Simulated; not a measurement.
This input was run:

```
crystal:
  lattice:
    - [3.9568529085, 0.0, 0.0]
    - [-1.9784264542, 3.4267351378, 0.0]
    - [0.0, 0.0, 2.6817298024]
  atoms:
    - { symbol: Co, position: [0.0, 0.0, 0.0] }
    - { symbol: Ni, position: [0.6666666667, 0.3333333333, 0.5] }
    - { symbol: Ge, position: [0.3333333333, 0.6666666667, 0.0] }
basis:
  ecutwfc: 420
kpoints:
  mp_grid: { grid: [12, 12, 18] }
  band_path:
    path:
      - [[0.0, 0.0, 0.0], [0.5, 0.0, 0.0], [0.33333333, 0.33333333, 0.0], [0.0, 0.0, 0.0], [0.0, 0.0, 0.5], [0.5, 0.0, 0.5], [0.33333333, 0.33333333, 0.5], [0.0, 0.0, 0.5]]
      - [[0.5, 0.0, 0.5], [0.5, 0.0, 0.0]]
      - [[0.33333333, 0.33333333, 0.5], [0.33333333, 0.33333333, 0.0]]
    npoints: 14
hamiltonian:
  xc: pbe
scf:
  occupations: { method: gaussian, width: 0.1 }
  n_extra_bands: 7
output:
  forces: true
  stress: true
  eigenvalues: true
  populations: true
  dos: { projected: true, de: 0.02, nscf_kmesh: { grid: [15, 15, 22] } }
  bader: true
  write_density: true
  write_potential: true
  elf: true
  volumetric_format: npy
```

Launched with:
```bash
dft run input.yaml --threads 1 --pin off --max-ram 2560MiB --backend cpu --events-out ev --progress --plain --runs-dir out
```

What will the band structure and density of states look like? The path is Γ–M–K–Γ–A–L–H–A|L–M|H–K.

A metal: bands cross the Fermi level along this path. At H the nearest levels lie 0.15 eV below and 0.77 eV above the Fermi level. The density of states at the Fermi level isn't well fixed here: it changes fast, and within 0.3 eV it runs from 1.8 to 9.3 per eV and cell. Over the range shown, the centre of the Co 3d weight lies 1.1 eV below the Fermi level, and about 80 % of the shell is filled.

The run has no spin polarisation, so a magnetic state may lie lower. The structure is an invented one, so it need not be a known or stable phase.

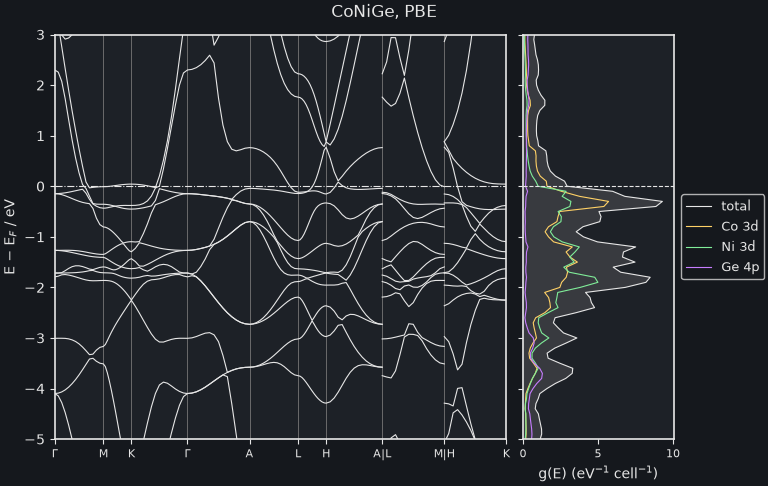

Band structure and density of states. Energies are counted from the Fermi level. The partial curves are projected on Löwdin-orthogonalised atomic shells.

Cost: the PBE single point behind this (3 atoms in its input) took 47 s (wall time) on one thread of AMD EPYC 9R45 (Zen 5), with a peak memory of 0.57 GiB. The host was shared, and the program was a development build.
